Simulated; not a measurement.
# 2H-MoTe₂ 4 layers, 2H (AA'): how its atoms lie

2H-MoTe₂ 4 layers, 2H (AA'); a = 3.499 Å in the plane. Cell and atoms were relaxed with PBE with D3(BJ) dispersion.

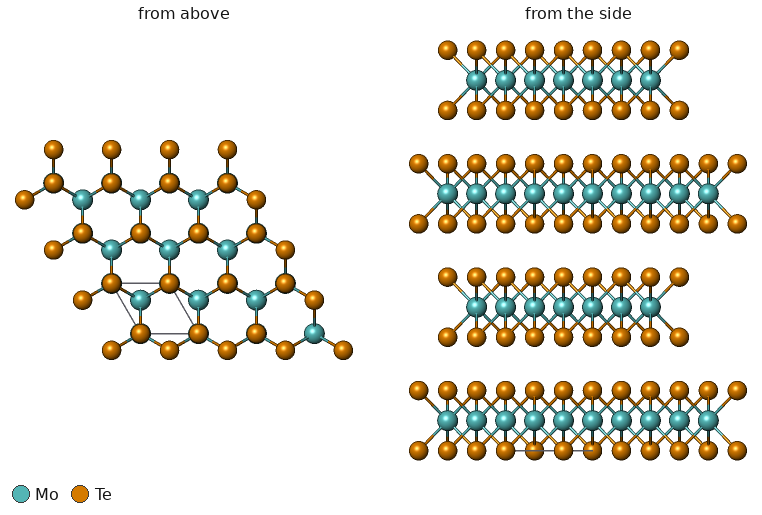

Four layers lie on one another. The gap between them, from the highest nuclei of one to the lowest of the next, measures 3.21 or 3.22 Å, and no bonds cross it. The closest atoms on its two sides are 3.80 Å apart. Around each Mo lie six Te, at the corners of a trigonal prism, 2.72 Å away. Seen from above, the lower neighbours of Mo hide right under the upper ones, as in any trigonal prism that stands upright.

Run time: 4.6 min on 4 threads of Intel Xeon Platinum 8488C (Sapphire Rapids), shared host (cell relaxation, PBE-D3(BJ), Te2Mo, 12 atoms, k-mesh 12×12×1, cutoff 420 eV).
